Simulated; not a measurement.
# Ta3W: structure types compared, part 4 of 4

2 trial structures of Ta3W are relaxed, then compared.

DFT PBE, scalar-relativistic, plane waves, PAW. Earlier steps stand in the parts before.

### 7 Relaxing cell and atoms (candidate B)

input.yaml reads:

```yaml
crystal:
  lattice:
    - [5.2190477639, 0.0, 0.0]
    - [0.0, 5.2190477639, 0.0]
    - [0.0, 0.0, 5.2190477639]
  atoms:
    - { symbol: Ta, position: [0.0, 0.5, 0.25] }
    - { symbol: Ta, position: [0.0, 0.5, 0.75] }
    - { symbol: Ta, position: [0.25, 0.0, 0.5] }
    - { symbol: Ta, position: [0.75, 0.0, 0.5] }
    - { symbol: Ta, position: [0.5, 0.75, 0.0] }
    - { symbol: Ta, position: [0.5, 0.25, 0.0] }
    - { symbol: W, position: [0.0, 0.0, 0.0] }
    - { symbol: W, position: [0.5, 0.5, 0.5] }
basis:
  ecutwfc: 420
kpoints:
  mp_grid: { grid: [8, 8, 8] }
hamiltonian:
  xc: pbe
scf:
  occupations: { method: gaussian, width: 0.1 }
output:
  forces: true
  stress: true
  eigenvalues: true
relax:
  adjacent_minimum: "off"
  f_tol: 0.01
  max_steps: 80
  cell: { stress_tol: 0.05 }
```

What it wrote:

```text
Warning: RAYON_NUM_THREADS=1 ignored (pool sized by the plan → 1); use --threads N
Engine: dft, x86_64-unknown-linux-gnu
Pseudopotentials: kind: paw
Pseudopotential: Ta, paw, valence charge 13, recommended cutoff 420 eV (normal), Ta.paw
Pseudopotential: W, paw, valence charge 14, recommended cutoff 420 eV (normal), W.paw
Functional definition: PBE
  parameter kappa = 0.804
  parameter beta = 0.06672455060314922
  exchange = pbe_x(kappa = kappa, mu = beta*pi^2/3)
  correlation = pbe_c(beta = beta)
Crystal: 8 atoms, lattice volume = 142.159 Å³
Basis set: ecut = 420 eV, 2801 PW (Γ), exchange–correlation on 72×72×72 points (8 copies of the dense FFT grid, shifted against one another)
Bands: 64, of which v1, the nominal top of the filled ones, is band 53 counted from 1 (52 counted from 0)
Symmetry: 48 space group operations
Space group: Pm-3n (ITA 223), of the structure as read, at distance tolerance 5.2e-5 Å
k-points: 35 of 512
Non-local potential: Ta, projectors of the file, l = 0: 3, l = 1: 2, l = 2: 2, l = 3: 1
Non-local potential: W, projectors of the file, l = 0: 3, l = 1: 2, l = 2: 2, l = 3: 1
PAW form: soft (Blöchl's): semilocal exchange-correlation on the pseudo side does not see the compensation charge
PAW one-centre angular grid: Ta, 590 points (default); XC on 64 Gauss nodes
PAW one-centre angular grid: W, 590 points (default); XC on 64 Gauss nodes
Initial density: superposition of atomic densities (neutral atoms: chi_scale 0, normalization atom), corrected by the library's trained network
Initial wavefunctions: pseudopotential atomic-orbital guess
Functional: x = pbe(κ = 0.804, μ = 0.2195149727645171), c = pbe(β = 0.06672455060314922)
SCF iter   1: F=—  HF=-80363.016686 eV  |F-HF|=—  |Δ(HF+E_count)|=         —  Δρ=2.61e-3  dr2=3.66e-3  ethr=1.77e-3  ⟨swp⟩=5.1  Hψ=8448  notcnv=0
preconditioner: auto → Kerker (q_TF=auto, 2.598 Å⁻¹)  [metal: Δε(μ)=0.020 eV  Ē_g=4.293 eV  σ=0.100 eV  W_gap=0.11  n_scr=32 (ndim 8)  ℏωp=20.2 eV  f_vac=0.000  D(μ)=10.33/eV (n_scr^D=122)]
SCF iter   2: F=—  HF=-80363.016677 eV  |F-HF|=—  |Δ(HF+E_count)|=   8.63e-6  Δρ=1.53e-3  dr2=1.31e-3  ethr=3.45e-6  ⟨swp⟩=2.0  Hψ=4441  notcnv=0
SCF iter   3: F=—  HF=-80363.017221 eV  |F-HF|=—  |Δ(HF+E_count)|=   5.44e-4  Δρ=1.65e-4  dr2=4.80e-5  ethr=1.24e-6  ⟨swp⟩=2.0  Hψ=2837  notcnv=0
SCF iter   4: F=—  HF=-80363.017301 eV  |F-HF|=—  |Δ(HF+E_count)|=   8.04e-5  Δρ=4.86e-5  dr2=2.44e-6  ethr=4.52e-8  ⟨swp⟩=2.0  Hψ=2666  notcnv=0
SCF iter   5: F=—  HF=-80363.017301 eV  |F-HF|=—  |Δ(HF+E_count)|=   1.95e-7  Δρ=1.07e-5  dr2=1.12e-7  ethr=2.30e-9  ⟨swp⟩=2.3  Hψ=2971  notcnv=0
SCF iter   6: F=-80363.017301 eV  HF=-80363.017301 eV  |F-HF|=1.64e-9  |Δ(HF+E_count)|=   1.11e-9  Δρ=1.69e-6  dr2=3.98e-9  ethr=9.43e-11  ⟨swp⟩=9.8  Hψ=8156  notcnv=0
SCF 1 converged in 6 iterations: F = -80363.017301 eV  dr2 = 3.98e-9
relax step   1: F+E_penalty+E_count = -80363.01730120 eV  Δ(F+E_penalty+E_count) = +0.000e0 eV  max|allowed force component| = 3.542e-18 eV/Å  Δτ_max = 0.0000 Å  P = +3.060 GPa  Ω = 142.159 Å³  (6 SCF iters, dr2 threshold 1.00e-7 eV, accepted)
Crystal: 8 atoms, lattice volume = 151.532 Å³
Basis set: ecut = 420 eV, 2945 PW (Γ), exchange–correlation on 72×72×72 points (8 copies of the dense FFT grid, shifted against one another)
Initial density: handed on by an earlier stage of this run
Initial wavefunctions: those handed on with the density
iter 1 solved again at ethr=1.17e-4 eV; its pass at ethr=3.10e-3 eV (dr2=1.24e-1 eV) is discarded
SCF iter   1: F=—  HF=-80362.803561 eV  |F-HF|=—  |Δ(HF+E_count)|=         —  Δρ=5.61e-3  dr2=1.21e-1  ethr=1.17e-4  ⟨swp⟩=1.0  Hψ=10791  notcnv=0
preconditioner: auto → Kerker (q_TF=auto, 2.571 Å⁻¹)  [metal: Δε(μ)=0.006 eV  Ē_g=4.050 eV  σ=0.100 eV  W_gap=0.03  n_scr=32 (ndim 8)  ℏωp=19.5 eV  f_vac=0.000  D(μ)=9.54/eV (n_scr^D=92)]
SCF iter   2: F=—  HF=-80362.793606 eV  |F-HF|=—  |Δ(HF+E_count)|=   9.95e-3  Δρ=2.70e-3  dr2=2.64e-2  ethr=1.14e-4  ⟨swp⟩=1.1  Hψ=2247  notcnv=0
SCF iter   3: F=—  HF=-80362.790709 eV  |F-HF|=—  |Δ(HF+E_count)|=   2.90e-3  Δρ=2.86e-4  dr2=7.51e-5  ethr=2.49e-5  ⟨swp⟩=2.0  Hψ=2686  notcnv=0
SCF iter   4: F=—  HF=-80362.790720 eV  |F-HF|=—  |Δ(HF+E_count)|=   1.12e-5  Δρ=4.19e-5  dr2=2.18e-6  ethr=7.09e-8  ⟨swp⟩=2.4  Hψ=4199  notcnv=0
iter 5 did not close the SCF: its close was put off for the readings that it lacked (scf_convergence_deferred on its scf_iter line)
SCF iter   5: F=-80362.790720 eV  HF=-80362.790720 eV  |F-HF|=3.42e-8  |Δ(HF+E_count)|=   1.09e-7  Δρ=9.55e-6  dr2=1.32e-7  ethr=2.06e-9  ⟨swp⟩=2.0  Hψ=3751  notcnv=0
SCF iter   6: F=-80362.790720 eV  HF=-80362.790720 eV  |F-HF|=1.59e-9  |Δ(HF+E_count)|=   1.93e-8  Δρ=1.56e-6  dr2=3.91e-9  ethr=1.24e-10  ⟨swp⟩=4.8  Hψ=7913  notcnv=0
SCF 2 converged in 6 iterations: F = -80362.790720 eV  dr2 = 3.91e-9
relax step   2: F+E_penalty+E_count = -80362.79072029 eV  Δ(F+E_penalty+E_count) = +2.266e-1 eV  max|allowed force component| = 1.803e-17 eV/Å  Δτ_max = 0.0000 Å  P = -10.002 GPa  Ω = 151.532 Å³  energy of the carried Pulay correction = -3.524e-3 eV  (6 SCF iters, dr2 threshold 8.00e-7 eV, rejected (line search))
Crystal: 8 atoms, lattice volume = 144.249 Å³
iter 1 solved again at ethr=5.62e-5 eV; its pass at ethr=3.10e-3 eV (dr2=5.96e-2 eV) is discarded
SCF iter   1: F=—  HF=-80363.041347 eV  |F-HF|=—  |Δ(HF+E_count)|=         —  Δρ=4.11e-3  dr2=5.96e-2  ethr=5.62e-5  ⟨swp⟩=1.1  Hψ=12250  notcnv=0
preconditioner: auto → Kerker (q_TF=auto, 2.592 Å⁻¹)  [metal: Δε(μ)=0.039 eV  Ē_g=4.229 eV  σ=0.100 eV  W_gap=0.21  n_scr=32 (ndim 8)  ℏωp=20.0 eV  f_vac=0.000  D(μ)=10.07/eV (n_scr^D=92)]
SCF iter   2: F=—  HF=-80363.036284 eV  |F-HF|=—  |Δ(HF+E_count)|=   5.06e-3  Δρ=1.98e-3  dr2=1.31e-2  ethr=5.62e-5  ⟨swp⟩=1.1  Hψ=2250  notcnv=0
SCF iter   3: F=—  HF=-80363.034709 eV  |F-HF|=—  |Δ(HF+E_count)|=   1.58e-3  Δρ=2.21e-4  dr2=5.31e-5  ethr=1.23e-5  ⟨swp⟩=2.0  Hψ=2665  notcnv=0
SCF iter   4: F=—  HF=-80363.034804 eV  |F-HF|=—  |Δ(HF+E_count)|=   9.49e-5  Δρ=3.84e-5  dr2=3.65e-6  ethr=5.01e-8  ⟨swp⟩=2.2  Hψ=3201  notcnv=0
SCF iter   5: F=—  HF=-80363.034799 eV  |F-HF|=—  |Δ(HF+E_count)|=   4.35e-6  Δρ=7.05e-6  dr2=7.11e-8  ethr=3.45e-9  ⟨swp⟩=2.0  Hψ=2931  notcnv=0
SCF iter   6: F=—  HF=-80363.034799 eV  |F-HF|=—  |Δ(HF+E_count)|=   1.18e-8  Δρ=1.02e-6  dr2=1.88e-9  ethr=6.71e-11  ⟨swp⟩=2.1  Hψ=3038  notcnv=0
SCF iter   7: F=-80363.034799 eV  HF=-80363.034799 eV  |F-HF|=2.91e-11  |Δ(HF+E_count)|=  1.75e-10  Δρ=1.44e-7  dr2=2.94e-11  ethr=1.00e-12  ⟨swp⟩=7.1  Hψ=9893  notcnv=0
SCF 3 converged in 7 iterations: F = -80363.034799 eV  dr2 = 2.94e-11
relax step   3: F+E_penalty+E_count = -80363.03479922 eV  Δ(F+E_penalty+E_count) = -1.750e-2 eV  max|allowed force component| = 1.276e-17 eV/Å  Δτ_max = 0.0000 Å  P = -0.217 GPa  Ω = 144.249 Å³  energy of the carried Pulay correction = -8.058e-4 eV  (7 SCF iters, accepted)
Crystal: 8 atoms, lattice volume = 144.109 Å³
iter 1 solved again at ethr=2.01e-8 eV; its pass at ethr=3.10e-3 eV (dr2=2.13e-5 eV) is discarded
SCF iter   1: F=—  HF=-80363.034873 eV  |F-HF|=—  |Δ(HF+E_count)|=         —  Δρ=8.16e-5  dr2=2.33e-5  ethr=2.01e-8  ⟨swp⟩=2.0  Hψ=9712  notcnv=0
preconditioner: auto → Kerker (q_TF=auto, 2.592 Å⁻¹)  [metal: Δε(μ)=0.026 eV  Ē_g=4.239 eV  σ=0.100 eV  W_gap=0.15  n_scr=32 (ndim 8)  ℏωp=20.0 eV  f_vac=0.000  D(μ)=10.08/eV (n_scr^D=92)]
SCF iter   2: F=—  HF=-80363.034950 eV  |F-HF|=—  |Δ(HF+E_count)|=   7.69e-5  Δρ=3.89e-5  dr2=4.96e-6  ethr=2.01e-8  ⟨swp⟩=1.3  Hψ=2271  notcnv=0
iter 3 did not close the SCF: its close was put off for the readings that it lacked (scf_convergence_deferred on its scf_iter line)
SCF iter   3: F=-80363.034949 eV  HF=-80363.034949 eV  |F-HF|=2.31e-8  |Δ(HF+E_count)|=   6.28e-7  Δρ=4.91e-6  dr2=3.75e-8  ethr=4.68e-9  ⟨swp⟩=2.0  Hψ=2634  notcnv=0
iter 4 did not close the SCF: its close was put off for the readings that it lacked (scf_convergence_deferred on its scf_iter line)
SCF iter   4: F=-80363.034949 eV  HF=-80363.034949 eV  |F-HF|=2.24e-9  |Δ(HF+E_count)|=   2.31e-9  Δρ=1.02e-6  dr2=2.93e-9  ethr=3.54e-11  ⟨swp⟩=2.0  Hψ=3004  notcnv=0
iter 5 did not close the SCF: its close was put off for the readings that it lacked (scf_convergence_deferred on its scf_iter line)
SCF iter   5: F=-80363.034949 eV  HF=-80363.034949 eV  |F-HF|=2.91e-11  |Δ(HF+E_count)|=  2.33e-10  Δρ=1.49e-7  dr2=2.90e-11  ethr=2.76e-12  ⟨swp⟩=2.0  Hψ=2909  notcnv=0
SCF iter   6: F=-80363.034949 eV  HF=-80363.034949 eV  |F-HF|=1.46e-11  |Δ(HF+E_count)|=  1.46e-11  Δρ=2.06e-8  dr2=6.38e-13  ethr=1.00e-12  ⟨swp⟩=1.0  Hψ=4620  notcnv=0
SCF 4 converged in 6 iterations: F = -80363.034949 eV  dr2 = 6.38e-13
relax step   4: F+E_penalty+E_count = -80363.03494939 eV  Δ(F+E_penalty+E_count) = -1.502e-4 eV  max|allowed force component| = 1.543e-17 eV/Å  Δτ_max = 0.0000 Å  P = -0.004 GPa  Ω = 144.109 Å³  energy of the carried Pulay correction = -7.522e-4 eV  (6 SCF iters, dr2 threshold 1.17e-7 eV, accepted)
Initial wavefunctions: pseudopotential atomic-orbital guess (no wavefunctions were taken with the density)
iter 1 solved again at ethr=3.48e-8 eV; its pass at ethr=3.10e-3 eV (dr2=3.69e-5 eV) is discarded
SCF iter   1: F=—  HF=-80363.035645 eV  |F-HF|=—  |Δ(HF+E_count)|=         —  Δρ=6.51e-5  dr2=2.61e-7  ethr=3.48e-8  ⟨swp⟩=3.6  Hψ=14933  notcnv=0
preconditioner: auto → Kerker (q_TF=auto, 2.592 Å⁻¹)  [metal: Δε(μ)=0.027 eV  Ē_g=4.239 eV  σ=0.100 eV  W_gap=0.15  n_scr=32 (ndim 8)  ℏωp=20.0 eV  f_vac=0.000  D(μ)=10.08/eV (n_scr^D=92)]
SCF iter   2: F=—  HF=-80363.035729 eV  |F-HF|=—  |Δ(HF+E_count)|=   8.38e-5  Δρ=3.33e-5  dr2=7.13e-8  ethr=2.46e-10  ⟨swp⟩=2.0  Hψ=2972  notcnv=0
SCF iter   3: F=—  HF=-80363.035732 eV  |F-HF|=—  |Δ(HF+E_count)|=   2.28e-6  Δρ=7.23e-7  dr2=3.40e-10  ethr=6.73e-11  ⟨swp⟩=2.5  Hψ=4113  notcnv=0
iter 4 did not close the SCF: its close was put off for the readings that it lacked (scf_convergence_deferred on its scf_iter line)
SCF iter   4: F=-80363.035732 eV  HF=-80363.035732 eV  |F-HF|=1.46e-11  |Δ(HF+E_count)|=  1.89e-10  Δρ=1.81e-7  dr2=3.39e-11  ethr=1.00e-12  ⟨swp⟩=1.1  Hψ=2244  notcnv=0
iter 5 did not close the SCF: its close was put off for the readings that it lacked (scf_convergence_deferred on its scf_iter line)
SCF iter   5: F=-80363.035732 eV  HF=-80363.035732 eV  |F-HF|=1.46e-11  |Δ(HF+E_count)|=  1.46e-11  Δρ=2.78e-8  dr2=7.10e-13  ethr=1.00e-12  ⟨swp⟩=1.0  Hψ=2240  notcnv=0
iter 6 did not close the SCF: its close was put off for the readings that it lacked (scf_convergence_deferred on its scf_iter line)
SCF iter   6: F=-80363.035732 eV  HF=-80363.035732 eV  |F-HF|=1.46e-11  |Δ(HF+E_count)|=    0.00e0  Δρ=8.05e-9  dr2=9.25e-14  ethr=1.00e-12  ⟨swp⟩=1.0  Hψ=2240  notcnv=0
iter 7 did not close the SCF: its close was put off for the readings that it lacked (scf_convergence_deferred on its scf_iter line)
SCF iter   7: F=-80363.035732 eV  HF=-80363.035732 eV  |F-HF|=2.91e-11  |Δ(HF+E_count)|=  4.37e-11  Δρ=1.69e-9  dr2=1.96e-15  ethr=1.00e-12  ⟨swp⟩=1.0  Hψ=2240  notcnv=0
SCF iter   8: F=-80363.035732 eV  HF=-80363.035732 eV  |F-HF|=2.91e-11  |Δ(HF+E_count)|=  1.46e-11  Δρ=5.43e-10  dr2=4.89e-16  ethr=1.00e-12  ⟨swp⟩=1.7  Hψ=4902  notcnv=0
SCF 5 converged in 8 iterations: F = -80363.035732 eV  dr2 = 4.89e-16
relax step   5: F+E_penalty+E_count = -80363.03573152 eV  Δ(F+E_penalty+E_count) = -7.821e-4 eV  max|allowed force component| = 1.073e-17 eV/Å  Δτ_max = 0.0000 Å  P = +0.001 GPa  Ω = 144.109 Å³  stress off target by 8.22e-4 GPa  SCF on the basis re-selected at this cell (its energy is not comparable with the rows above)  (8 SCF iters)
basis re-selected at this cell: Δ(F+E_penalty+E_count) = -7.821e-4 eV, ΔP = +0.005 GPa vs the last step (what re-selecting the basis moved, of the pressure what is left beyond the Pulay correction that the steps carried, after the strain that the cell walked since its last selection, with what the two solves' SCF thresholds leave and, on support functions, any second-order correction that the steps lacked; it is no measure of the basis error at this ecutwfc). This SCF's stress stands 8.22e-4 GPa from its target on what of the cell is left free (relax.cell.stress_tol is 5.00e-2 GPa) and its largest allowed force component is 1.07e-17 eV/Å (relax.f_tol is 1.00e-2 eV/Å): within both
SCF converged after 8 iterations
Free energy (F): -80363.035732 eV
Harris-Foulkes:  -80363.035732 eV  (|F-HF|=2.91e-11)
Internal energy: -80362.985329 eV  (E = F + TS)
E sigma→0 (E₀):  -80363.010530 eV
Entropy (-TS):   -0.050402 eV (-6.300 meV/atom)
Fermi energy:    18.721185 eV
--- Per-component energies (eV) ---
  E_band       = -871.384883
  E_kinetic    = 3087.773138
  E_local      = -4719.515271  (includes V_loc(G=0)·N_el)
  E_nonlocal   = 89.069335
  E_hartree    = 1648.532689
  E_xc         = -1842.325598
  E_vxc        = -1698.772218  (∫ρ·V_xc dr)
  E_paw        = -67504.182463  (= ΣΔE_a)
  E_vpaw       = -927.005986  (= ΣTr[D̂ρ^β])
  E_aug_tail   = 0.000741  (compensation charges beyond the density's cutoff)
  E_ewald      = -11122.337899
  E_smearing   = -0.050402  (= −TS)
  E_closure    = -0.000000  (closes the sum)
  Σ components = -80363.035732   (vs F -80363.035732, Δ=0.00e0)
--- Forces (eV/Å), atoms counted from 1 ---
  atom   1  Ta    -0.00000000     0.00000000    -0.00000000
  atom   2  Ta     0.00000000    -0.00000000     0.00000000
  atom   3  Ta    -0.00000000     0.00000000     0.00000000
  atom   4  Ta     0.00000000    -0.00000000    -0.00000000
  atom   5  Ta    -0.00000000     0.00000000     0.00000000
  atom   6  Ta     0.00000000    -0.00000000    -0.00000000
  atom   7  W      0.00000000    -0.00000000     0.00000000
  atom   8  W     -0.00000000    -0.00000000     0.00000000
  max |Σ_I F_I| component: 2.60e-18 eV/Å
--- Stress (GPa, compression-positive) ---
        0.000822      -0.000000      -0.000000
       -0.000000       0.000822       0.000000
       -0.000000       0.000000       0.000822
  P = ⅓ Tr σ = 0.0008 GPa (0.008 kbar)
--- Band table (eV; the first three rows and the last of 35) ---
  k-point 0: bands = ["-54.4548", "-54.4544", "-48.5353", "-48.5028", "-48.5028", "-48.3711", "-48.3711", "-48.3711", "-18.7310", "-18.7310", "-18.7310", "-18.7171", "-18.7171", "-18.7171", "-15.9274", "-15.9274", "-15.7885", "-15.1847", "-15.1847", "-15.1847", "-14.8989", "-14.8989", "-14.8989", "-14.8670", "-14.8670", "-14.8670", "-14.7996", "-14.7996", "-14.7996", "-14.2100", "-14.2100", "-14.2100", "10.7158", "14.3178", "14.3178", "14.9464", "15.8905", "15.8905", "15.8905", "16.5240", "16.5240", "16.5240", "16.6184", "17.2617", "17.2617", "17.2617", "17.5887", "17.6200", "17.6200", "17.6240", "17.6240", "17.6240", "18.6469", "18.6469", "18.8964", "18.8964", "18.8964", "21.1932", "21.1932", "21.5088", "21.5088", "21.5088", "21.9935", "21.9935"]
  k-point 1: bands = ["-54.4548", "-54.4544", "-48.5329", "-48.5038", "-48.4991", "-48.3765", "-48.3711", "-48.3711", "-18.7309", "-18.7309", "-18.7286", "-18.7179", "-18.7179", "-18.7160", "-15.9231", "-15.8967", "-15.7661", "-15.1842", "-15.1842", "-15.1745", "-14.9098", "-14.9098", "-14.8952", "-14.8830", "-14.8516", "-14.8516", "-14.8034", "-14.8033", "-14.8033", "-14.2802", "-14.2103", "-14.2103", "10.8518", "14.2353", "14.4569", "14.7239", "15.8355", "15.8355", "16.2033", "16.4998", "16.4998", "16.5147", "16.5415", "16.9825", "17.1775", "17.3022", "17.3022", "17.4609", "17.6580", "17.6580", "17.9451", "18.0438", "18.6337", "18.7118", "18.9702", "18.9702", "19.1163", "20.6883", "21.2392", "21.4345", "21.4345", "21.4924", "22.1078", "22.1078"]
  k-point 2: bands = ["-54.4547", "-54.4544", "-48.5273", "-48.5064", "-48.4871", "-48.3918", "-48.3711", "-48.3711", "-18.7305", "-18.7305", "-18.7225", "-18.7201", "-18.7201", "-18.7135", "-15.9118", "-15.8695", "-15.6383", "-15.1831", "-15.1831", "-15.1456", "-14.9265", "-14.9215", "-14.9215", "-14.8845", "-14.8295", "-14.8295", "-14.8143", "-14.8113", "-14.8113", "-14.4766", "-14.2110", "-14.2110", "11.2438", "13.9644", "14.3903", "14.7490", "15.7029", "15.7029", "16.1363", "16.4367", "16.4367", "16.5720", "16.5942", "17.0359", "17.1150", "17.2197", "17.3506", "17.3506", "17.9031", "17.9031", "18.1447", "18.2123", "18.6104", "19.0028", "19.0500", "19.0500", "19.6203", "20.0411", "21.1716", "21.1716", "21.3924", "21.4332", "22.3927", "22.3927"]
  k-point 34: bands = ["-54.4545", "-54.4545", "-48.4428", "-48.4428", "-48.4428", "-48.4428", "-48.4428", "-48.4428", "-18.7158", "-18.7158", "-18.7158", "-18.7158", "-18.7158", "-18.7158", "-15.1527", "-15.1527", "-15.1235", "-15.1235", "-15.1235", "-15.1235", "-15.1235", "-15.1235", "-14.8976", "-14.8976", "-14.8976", "-14.8976", "-14.8976", "-14.8976", "-14.8569", "-14.8569", "-14.8569", "-14.8569", "14.8701", "14.8701", "14.8701", "14.8701", "14.8701", "14.8701", "15.1006", "15.1006", "16.6799", "16.6799", "16.6799", "16.6799", "17.7176", "17.7176", "17.7176", "17.7176", "17.7176", "17.7176", "18.5551", "18.5551", "18.5551", "18.5551", "18.5551", "18.5551", "21.3854", "21.3854", "21.3854", "21.3854", "21.3854", "21.3854", "23.0302", "23.0302"]
--- Relaxed structure (4 steps of the walk, 3 accepted, 1 SCFs on fresh bases) ---
  F+E_penalty+E_count = -80363.03573152 eV   max|allowed force component| = 1.073e-17 eV/Å   (the final SCF, on the basis selected at the relaxed cell)
  cell:  # Å, volume = 144.1090 Å³
    - [5.2428051067413906, 3.5308715647099327e-34, -3.2098832406453924e-35]
    - [8.024708101613483e-34, 5.2428051067413906, -3.2098832406453924e-35]
    - [-9.629649721936178e-35, -3.2098832406453924e-35, 5.2428051067413906]
  atoms:
    - { symbol: Ta, position: [1.0908715976625279e-36, 0.49999999999999994, 0.24999999999999997] }
    - { symbol: Ta, position: [7.064763753616201e-37, 0.49999999999999994, 0.7499999999999999] }
    - { symbol: Ta, position: [0.24999999999999997, 6.363542781684473e-36, 0.49999999999999994] }
    - { symbol: Ta, position: [0.7499999999999999, 6.555740392834927e-36, 0.49999999999999994] }
    - { symbol: Ta, position: [0.49999999999999994, 0.7499999999999999, 2.4475164544940296e-36] }
    - { symbol: Ta, position: [0.49999999999999994, 0.24999999999999997, 1.6787260098922234e-36] }
    - { symbol: W, position: [-5.581989214467212e-36, -7.357564801853219e-37, 1.5826272043169984e-36] }
    - { symbol: W, position: [0.49999999999999994, 0.49999999999999994, 0.49999999999999994] }
```

Run time: 51 s. Hardware: 1 thread of an x86-64 CPU, shared host; peak memory 0.69 GiB.

The steps of the relaxation:

| step | E - E(step 1) (eV/cell) | largest force component (eV/Å) | pressure (GPa) | volume (Å³) |
| --- | --- | --- | --- | --- |
| 1 | 0.0000 | 0.0000 | 3.06 | 142.16 |
| 2 | 0.2266 | 0.0000 | -10.00 | 151.53 |
| 3 | -0.0175 | 0.0000 | -0.22 | 144.25 |
| 4 | -0.0176 | 0.0000 | 0.00 | 144.11 |
| 5 | -0.0184 | 0.0000 | 0.00 | 144.11 |

Step 1 is the start. Step 5 repeats the geometry before it on a plane-wave basis chosen anew for that cell, so its energy need not be comparable with the rows above. The walk judges its steps with a correction for the finite basis (Pulay term) that this column leaves out, so accepted steps can climb here and lower ones be refused.

|  | before | after | change |
| --- | --- | --- | --- |
| a (Å) | 5.219 | 5.243 | +0.5 % |
| b (Å) | 5.219 | 5.243 | +0.5 % |
| c (Å) | 5.219 | 5.243 | +0.5 % |
| volume (Å³/atom) | 17.77 | 18.01 | +1.4 % |
| shortest distance (Å) | 2.610 | 2.621 | +0.5 % |
| space group (0.01 Å) | Pm-3n | Pm-3n | same |

The run keeps the 48 symmetry operations of the start, so it could not have lowered the symmetry.

### 8 Ranking

What follows sums up all 4 parts.

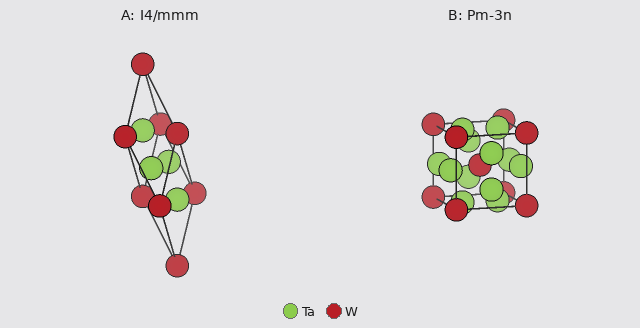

The relaxed structures, one cell each, at one scale.

Formation energies count from the elements, computed with the same settings in runs not shown here.

```
candidate                                 start  space group at the end  atoms  volume (Å³/atom)  energy above the lowest (meV/atom)  gap on the mesh (eV)  formation energy (eV/atom)
        B             A15 type (Pm-3n, No. 223)                   Pm-3n      8             18.01                                 0.0                  0.00                      +0.018
        A  TiAl3 (D0_22) type (I4/mmm, No. 139)                  I4/mmm      4             18.00                               169.0                  0.00                      +0.187
```

In words: The lowest is B, in Pm-3n; A follows 169 meV/atom higher. The ranking holds among these candidates alone. The lowest formation energy here, +0.02 eV/atom, is positive, so the elements lie lower than the structures tried; another structure of the compound can lie lower. Spin-orbit coupling is left out for Ta, W.
